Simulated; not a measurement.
# Work function of Al(533)

A slab of Al(533) between vacuum on both sides (LDA, 22 × 8 k-points in the plane). The curve is the electrostatic potential energy of an electron, averaged over planes parallel to the surface; zero is the Fermi level.

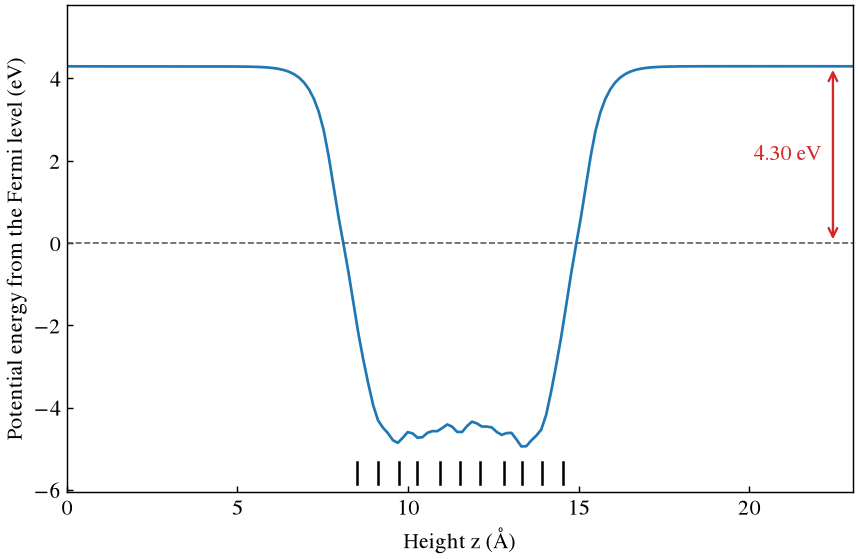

Away from the slab the potential is flat, and its height above the Fermi level is the work function: 4.30 eV on the upper face and 4.29 eV on the lower one. The ticks at the foot mark the 11 atomic layers, 6.0 Å from the first to the last. Near the lower face the layers keep the bulk's spacing, near the upper one they are relaxed. Near the atoms the curve depends on how their cores are smoothed; only its flat parts count here.

Values given without a source come from calculations.

Run time: 4.7 min on 2 threads of Arm Neoverse N1, shared host (SCF and DOS, LDA, Al, 11 atoms, k-mesh 22×8×1, cutoff 420 eV).
